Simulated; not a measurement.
## Single-point calculation of Ga2SbN

- system: Ga2SbN (P3m1, 4 atoms in the cell)
- method: DFT, PBE, plane waves, PAW, no spin polarisation

The structure was built on a prototype by a generator; it need not be a known phase. The geometry comes from this level: r2SCAN. Figures and captions count atoms from 1; the log counts them from 0 in places.

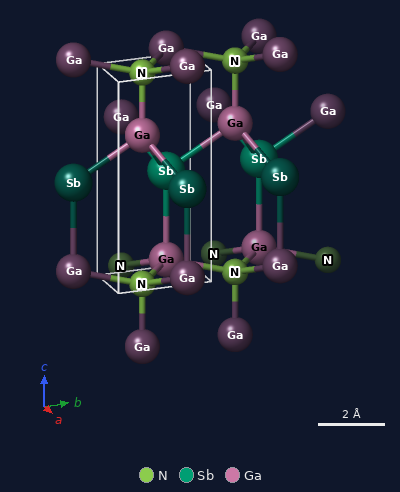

Fig. 1: The input geometry (ball-and-stick view of the cell of the calculation, repeated 1 × 2 × 1, seen slightly off an axis; neighbours outside the cell are drawn fainter). An atom can appear more than once, as a periodic image. Near neighbours in the periodic cell (some may lie outside the picture): N has 4 Ga at 1.93 to 2.18 Å; Sb has 4 Ga at 2.55 to 2.73 Å; Ga has 1 N at 1.93 Å and 3 Sb at 2.55 Å; Ga has 3 N at 2.18 Å and 1 Sb at 2.73 Å.

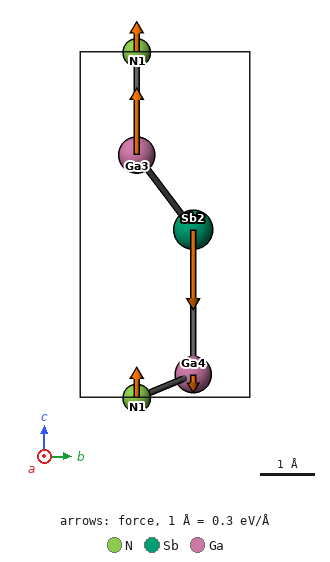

Fig. 2: Forces on the atoms as orange arrows (ball-and-stick view of the cell of the calculation, along the a axis; atoms are numbered from 1 in the order of the input). The largest act on Sb2 (0.46 eV/Å); Ga3 (0.39 eV/Å); N1 (0.18 eV/Å). The geometry is not a stationary point of this energy.

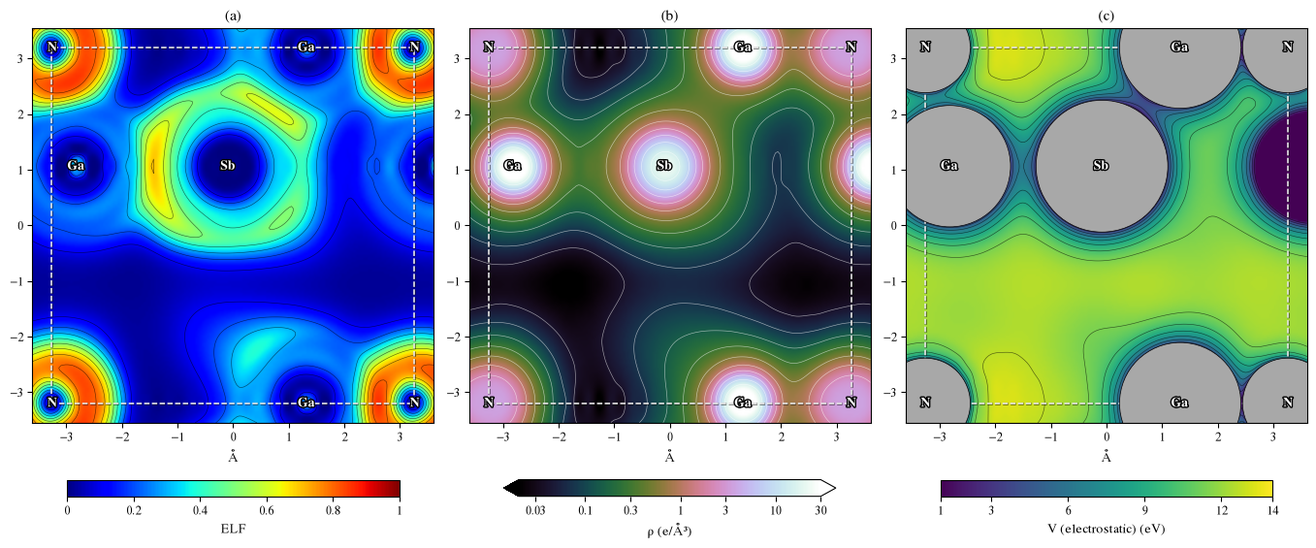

Fig. 3: (a) ELF; (b) valence pseudo-density; (c) electrostatic potential (local pseudopotential plus Hartree) felt by an electron on the (110) plane of the conventional cell. Grey discs, where drawn, cover atomic cores. The section cuts through N, Sb and Ga sites. Ga–N (1.93 Å): ρ at the midpoint is about 0.81 e/Å³; the ELF is about 0.50 at the midpoint. Ga–Sb (2.55 Å): ρ is about 0.46 e/Å³ halfway; the ELF peaks at about 0.65 between the atoms. Ga–N (2.18 Å): the density is about 0.48 e/Å³ at the midpoint; the ELF is about 0.40 at the midpoint. Ga–Sb (2.73 Å): ρ at the midpoint is about 0.39 e/Å³, with its minimum of 0.31 e/Å³ about 1.2 Å from Ga; the ELF peaks at about 0.70 between the atoms. Away from the nuclei the density in this plane falls to 0.02 e/Å³ at its lowest. Outside the cores the potential energy rises away from the atoms and is highest about 1.5 Å from the nearest atoms; outside the discs it spans about 11 eV, and its zero is arbitrary. Core electrons are frozen (PAW), so the fields are smoothed inside the atomic spheres.

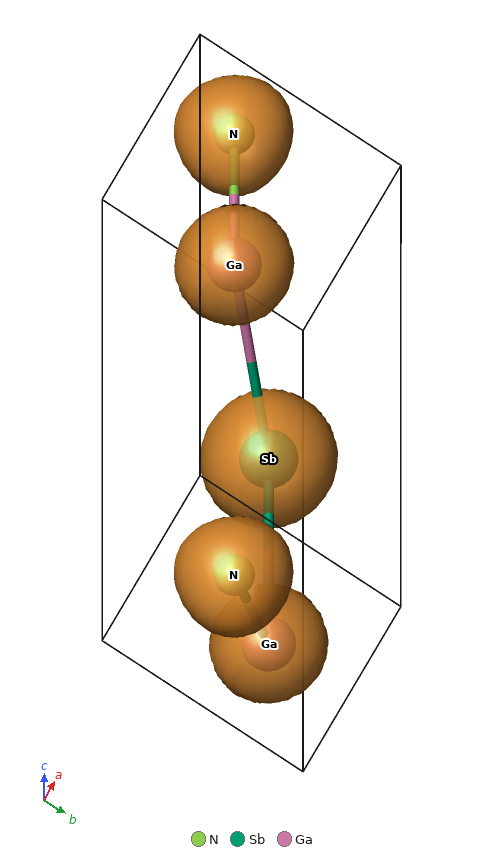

Fig. 4: Isosurface of the valence electron density at 1 e/Å³ (orange), seen at an oblique angle. Sticks mark near contacts. The outline is the cell set on symmetry axes. At this value the density breaks into separate islands; it holds about 65 % of the electrons treated as valence (semicore included). It is pinched off along the Ga–N (1.93 Å), Ga–Sb (2.55 Å), Ga–N (2.18 Å) and Ga–Sb (2.73 Å) contacts. On the grid the lowest density along these lines, outside the cores, is 0.77 e/Å³ (Ga–N, 1.93 Å), 0.44 e/Å³ (Ga–Sb, 2.55 Å), 0.47 e/Å³ (Ga–N, 2.18 Å) and 0.31 e/Å³ (Ga–Sb, 2.73 Å).

The input and output of the run follow.

Input file
```yaml
crystal:
  lattice:
    - [3.6907761344, 0.0, 0.0]
    - [-1.8453880672, 3.196305892, 0.0]
    - [0.0, 0.0, 6.5164633304]
  atoms:
    - { symbol: "N", position: [0.6666666667, 0.3333333333, -0.0022950798] }
    - { symbol: Sb, position: [0.3333333333, 0.6666666667, 0.485278093] }
    - { symbol: Ga, position: [0.6666666667, 0.3333333333, 0.7012747749] }
    - { symbol: Ga, position: [0.3333333333, 0.6666666667, 0.065742212] }
kpoints:
  mp_grid: { grid: [6, 6, 4] }
hamiltonian:
  xc: pbe
scf:
  occupations: { method: fermi_dirac, width: 0.02 }
  n_extra_bands: 5
output:
  forces: true
  stress: true
  eigenvalues: true
  write_density: true
  write_potential: true
  elf: true
  volumetric_format: npy
```

Launch command:
```bash
dft run input.yaml --threads 4 --pin off --max-ram 3686MiB --backend cpu --events-out ev --progress --plain --runs-dir out
```

Output
```
scf.n_extra_bands = 5 over 23 filled bands (N_el = 46.0): the run solves 28 bands
Engine: dft, aarch64-unknown-linux-gnu
Pseudopotentials: kind: paw
Pseudopotential: N, paw, valence charge 5, recommended cutoff 420 eV (normal), N.paw
Pseudopotential: Sb, paw, valence charge 15, recommended cutoff 420 eV (normal), Sb.paw
Pseudopotential: Ga, paw, valence charge 13, recommended cutoff 420 eV (normal), Ga.paw
Functional definition: PBE
  parameter kappa = 0.804
  parameter beta = 0.06672455060314922
  exchange = pbe_x(kappa = kappa, mu = beta*pi^2/3)
  correlation = pbe_c(beta = beta)
Crystal: 4 atoms, lattice volume = 76.874 Å³
Basis set: ecut = 420 eV, 1533 PW (Γ), exchange–correlation on 50×50×90 points (8 copies of the dense FFT grid, shifted against one another)
Bands: 28, of which v1, the nominal top of the filled ones, is band 23 counted from 1 (22 counted from 0)
Symmetry: 6 space group operations
Space group: P3m1 (ITA 156), of the structure as read, at distance tolerance 4.3e-5 Å
k-points: 24 of 144 (time reversal used)
Non-local potential: N, projectors of the file, l = 0: 2, l = 1: 2, l = 2: 1
Non-local potential: Sb, projectors of the file, l = 0: 2, l = 1: 2, l = 2: 2, l = 3: 2
Non-local potential: Ga, projectors of the file, l = 0: 2, l = 1: 2, l = 2: 3, l = 3: 1
PAW form: soft (Blöchl's): semilocal exchange-correlation on the pseudo side does not see the compensation charge
PAW one-centre angular grid: N, 110 points (default); XC on 64 Gauss nodes
PAW one-centre angular grid: Sb, 590 points (default); XC on 64 Gauss nodes
PAW one-centre angular grid: Ga, 590 points (default); XC on 64 Gauss nodes
Initial density: superposition of atomic densities (neutral atoms: chi_scale 0, normalization atom), corrected by the library's trained network
Initial wavefunctions: pseudopotential atomic-orbital guess
Functional: x = pbe(κ = 0.804, μ = 0.2195149727645171), c = pbe(β = 0.06672455060314922)
SCF iter   1: F=—  HF=-14433.702592 eV  |F-HF|=—  |Δ(HF+E_count)|=         —  Δρ=3.23e-3  dr2=1.80e-2  ethr=1.77e-3  ⟨swp⟩=6.2  Hψ=3214  notcnv=0
preconditioner: auto → LDOS  [insulator: Δε(μ)=0.051 eV  Ē_g=14.469 eV  σ=0.020 eV  W_gap=0.51  n_scr=22 (ndim 8)  ℏωp=25.4 eV  f_vac=0.021  D(μ)=1.22/eV (n_scr^D=2)  ε∞_Penn≈4.1  β→1.0]
SCF iter   2: F=—  HF=-14433.698497 eV  |F-HF|=—  |Δ(HF+E_count)|=   4.09e-3  Δρ=1.66e-3  dr2=2.78e-3  ethr=3.92e-5  ⟨swp⟩=4.0  Hψ=1580  notcnv=0  defer=14
SCF iter   3: F=—  HF=-14433.698073 eV  |F-HF|=—  |Δ(HF+E_count)|=   4.24e-4  Δρ=7.04e-4  dr2=6.57e-4  ethr=6.05e-6  ⟨swp⟩=2.1  Hψ=1316  notcnv=0  defer=14
SCF iter   4: F=—  HF=-14433.697922 eV  |F-HF|=—  |Δ(HF+E_count)|=   1.51e-4  Δρ=2.87e-4  dr2=1.42e-4  ethr=1.43e-6  ⟨swp⟩=2.0  Hψ=1055  notcnv=0  defer=14
SCF iter   5: F=—  HF=-14433.697889 eV  |F-HF|=—  |Δ(HF+E_count)|=   3.29e-5  Δρ=1.18e-4  dr2=1.74e-5  ethr=3.08e-7  ⟨swp⟩=2.0  Hψ=1088  notcnv=0  defer=14
SCF iter   6: F=—  HF=-14433.697872 eV  |F-HF|=—  |Δ(HF+E_count)|=   1.70e-5  Δρ=3.24e-5  dr2=8.63e-7  ethr=3.78e-8  ⟨swp⟩=2.0  Hψ=1089  notcnv=0  defer=14
SCF iter   7: F=—  HF=-14433.697873 eV  |F-HF|=—  |Δ(HF+E_count)|=   4.49e-7  Δρ=9.94e-6  dr2=1.02e-7  ethr=1.88e-9  ⟨swp⟩=2.0  Hψ=1209  notcnv=0  defer=14
SCF iter   8: F=-14433.697873 eV  HF=-14433.697873 eV  |F-HF|=7.24e-9  |Δ(HF+E_count)|=   7.24e-8  Δρ=4.31e-6  dr2=1.21e-8  ethr=2.17e-10  ⟨swp⟩=11.0  Hψ=4536  notcnv=0
SCF 1 converged in 8 iterations: F = -14433.697873 eV  dr2 = 1.21e-8
  greatest PAW one-centre occupation: 0.996 electrons in one spin orbital (limit 2), on the Sb atom at site 1 (counted from 0), in its partial waves of l = 2
SCF converged after 8 iterations
Free energy (F): -14433.697873 eV
Harris-Foulkes:  -14433.697873 eV  (|F-HF|=7.24e-9)
Internal energy: -14433.696214 eV  (E = F + TS)
E sigma→0 (E₀):  -14433.697043 eV
Entropy (-TS):   -0.001659 eV (-0.415 meV/atom)
Fermi energy:    9.740766 eV
--- Per-component energies (eV) ---
  E_band       = -257.070599
  E_kinetic    = 565.769213
  E_local      = -5787.700069  (includes V_loc(G=0)·N_el)
  E_nonlocal   = 1260.395447
  E_hartree    = 2665.954291
  E_xc         = -335.663725
  E_vxc        = -287.309471  (∫ρ·V_xc dr)
  E_paw        = -8682.382847  (= ΣΔE_a)
  E_vpaw       = -1340.134662  (= ΣTr[D̂ρ^β])
  E_aug_tail   = -0.000173  (compensation charges beyond the density's cutoff)
  E_ewald      = -4120.068350
  E_smearing   = -0.001659  (= −TS)
  E_closure    = -0.000000  (closes the sum)
  Σ components = -14433.697873   (vs F -14433.697873, Δ=0.00e0)
--- Forces (eV/Å), atoms counted from 1 ---
  atom   1  N      0.00000000     0.00000000     0.18193864
  atom   2  Sb    -0.00000000     0.00000000    -0.46011375
  atom   3  Ga     0.00000000     0.00000000     0.38627373
  atom   4  Ga    -0.00000000     0.00000000    -0.10811509
  max |Σ_I F_I| component: 1.65e-5 eV/Å
--- Stress (GPa, compression-positive) ---
        2.144904       0.000000       0.000000
        0.000000       2.144904       0.000000
       -0.000000      -0.000000       4.653882
  P = ⅓ Tr σ = 2.9812 GPa (29.812 kbar)
--- Band table (eV; the first three rows and the last of 24) ---
  k-point 0: bands = ["-19.4804", "-19.4804", "-19.4588", "-19.4444", "-19.4444", "-6.7516", "-5.9112", "-5.9112", "-5.9086", "-5.8549", "-5.8549", "-5.7528", "-5.7528", "-5.6431", "-5.6431", "-5.0565", "-2.2967", "1.9439", "6.6478", "6.6478", "7.1353", "7.5814", "10.9389", "10.9389", "12.7942", "14.1597", "14.1597", "14.7889"]
  k-point 1: bands = ["-19.4804", "-19.4804", "-19.4587", "-19.4444", "-19.4444", "-6.7469", "-5.9109", "-5.9109", "-5.8987", "-5.8559", "-5.8559", "-5.7518", "-5.7518", "-5.6435", "-5.6435", "-5.0309", "-2.4947", "2.5692", "5.7758", "6.6606", "6.6606", "8.4984", "10.8876", "10.8876", "12.4898", "14.2131", "14.3108", "14.3108"]
  k-point 2: bands = ["-19.4804", "-19.4804", "-19.4586", "-19.4444", "-19.4444", "-6.7423", "-5.9106", "-5.9106", "-5.8887", "-5.8568", "-5.8568", "-5.7507", "-5.7507", "-5.6439", "-5.6439", "-5.0023", "-2.6758", "3.8449", "4.2463", "6.6736", "6.6736", "8.9369", "10.8369", "10.8369", "12.0969", "14.2768", "14.5899", "14.5899"]
  k-point 23: bands = ["-19.4779", "-19.4730", "-19.4420", "-19.4413", "-19.4407", "-6.6712", "-5.9414", "-5.9119", "-5.8724", "-5.8130", "-5.8105", "-5.7376", "-5.7252", "-5.6849", "-5.6749", "-4.1157", "0.4531", "2.1996", "2.6716", "4.3644", "5.5077", "6.1363", "7.7337", "10.8278", "11.2157", "12.0173", "13.0442", "14.6428"]
```

File rho_z.tsv
```
# z_ang	rho[e/angstrom^3]
# format = dft-planar-average/11
# lattice	3.690776134	0.000000000	0.000000000
# lattice	-1.845388067	3.196305892	0.000000000
# lattice	0.000000000	0.000000000	6.516463330
# sites	4
# site	7	1.845388067	1.065435297	-0.014955803
# site	51	0.000000000	2.130870595	3.162296898
# site	31	1.845388067	1.065435297	4.569831355
# site	31	0.000000000	2.130870595	0.428406714
0.000000	7.910025e-1
0.144810	1.139543e0
0.289621	1.579809e0
0.434431	1.733497e0
0.579241	1.368427e0
0.724051	8.043519e-1
0.868862	4.153607e-1
1.013672	2.333808e-1
1.158482	1.536986e-1
1.303293	1.139875e-1
1.448103	9.457900e-2
1.592913	8.753965e-2
1.737724	8.956010e-2
1.882534	9.916496e-2
2.027344	1.171999e-1
2.172154	1.452356e-1
2.316965	1.880589e-1
2.461775	2.590619e-1
2.606585	3.895257e-1
2.751396	6.147954e-1
2.896206	9.214596e-1
3.041016	1.199211e0
3.185827	1.295757e0
3.330637	1.156105e0
3.475447	8.812558e-1
3.620257	6.254735e-1
3.765068	4.701172e-1
3.909878	4.126684e-1
4.054688	4.469347e-1
4.199499	6.360232e-1
4.344309	1.043858e0
4.489119	1.468643e0
4.633929	1.478327e0
4.778740	1.035587e0
4.923550	5.597947e-1
5.068360	2.957700e-1
5.213171	1.912023e-1
5.357981	1.549709e-1
5.502791	1.492927e-1
5.647602	1.658565e-1
5.792412	2.049354e-1
5.937222	2.709135e-1
6.082032	3.656042e-1
6.226843	4.779469e-1
6.371653	6.017853e-1
```

File v_z.tsv
```
# z_ang	v_es[eV]	v_tot[eV]
# format = dft-planar-average/11
# xc	pbe
# density_cutoff_ev	1680
# datasets	N=:simpson_from_first_knot:soft	Sb=:simpson_from_first_knot:soft	Ga=:simpson_from_first_knot:soft
# lattice	3.690776134	0.000000000	0.000000000
# lattice	-1.845388067	3.196305892	0.000000000
# lattice	0.000000000	0.000000000	6.516463330
# sites	4
# site	7	1.845388067	1.065435297	-0.014955803
# site	51	0.000000000	2.130870595	3.162296898
# site	31	1.845388067	1.065435297	4.569831355
# site	31	0.000000000	2.130870595	0.428406714
0.000000	-2.647882e-1	-1.228871e1
0.144810	-3.570225e-1	-1.268891e1
0.289621	5.445218e-1	-1.177975e1
0.434431	2.035593e0	-9.963822e0
0.579241	3.633461e0	-7.752680e0
0.724051	4.938449e0	-5.617342e0
0.868862	5.971162e0	-3.634741e0
1.013672	7.120728e0	-1.502888e0
1.158482	8.446953e0	6.949735e-1
1.303293	9.745899e0	2.630699e0
1.448103	1.067235e1	3.884902e0
1.592913	1.114643e1	4.435135e0
1.737724	1.127424e1	4.488795e0
1.882534	1.105954e1	4.087302e0
2.027344	1.043729e1	3.139230e0
2.172154	9.286842e0	1.502728e0
2.316965	7.693217e0	-6.910875e-1
2.461775	5.987698e0	-3.094603e0
2.606585	4.481228e0	-5.378861e0
2.751396	3.320023e0	-7.306780e0
2.896206	2.519725e0	-8.758747e0
3.041016	2.038549e0	-9.717839e0
3.185827	1.816433e0	-1.022358e1
3.330637	1.794176e0	-1.033337e1
3.475447	1.922505e0	-1.011196e1
3.620257	2.097495e0	-9.719445e0
3.765068	2.203858e0	-9.353249e0
3.909878	2.412892e0	-8.946580e0
4.054688	2.854735e0	-8.421138e0
4.199499	3.346313e0	-7.869747e0
4.344309	3.669643e0	-7.423258e0
4.489119	3.881032e0	-6.984202e0
4.633929	4.144172e0	-6.361979e0
4.778740	4.555822e0	-5.460268e0
4.923550	5.185782e0	-4.219273e0
5.068360	6.085060e0	-2.660032e0
5.213171	7.252601e0	-9.348511e-1
5.357981	8.555576e0	6.281987e-1
5.502791	9.607374e0	1.719501e0
5.647602	1.005822e1	2.038191e0
5.792412	9.759217e0	1.299541e0
5.937222	8.413658e0	-7.304854e-1
6.082032	6.056839e0	-3.885225e0
6.226843	3.292459e0	-7.436806e0
6.371653	9.937650e-1	-1.045859e1
```

Key numbers

| quantity | value |
| --- | --- |
| outcome | converged |
| space group (tolerance 0.01 Å) | P3m1 (156) |
| electrons treated | 46 |
| free energy | −14433.6979 eV |
| Fermi energy | 9.741 eV |
| band gap | none (metallic) |
| pressure | 2.98 GPa |
| largest force (length of the vector) | 0.460 eV/Å |
| hardware | 4 threads of Arm Neoverse N1, 112 GiB of memory available, shared host |
| wall time | 3.6 s (CPU time 13 s) |
| peak memory | 0.38 GiB |
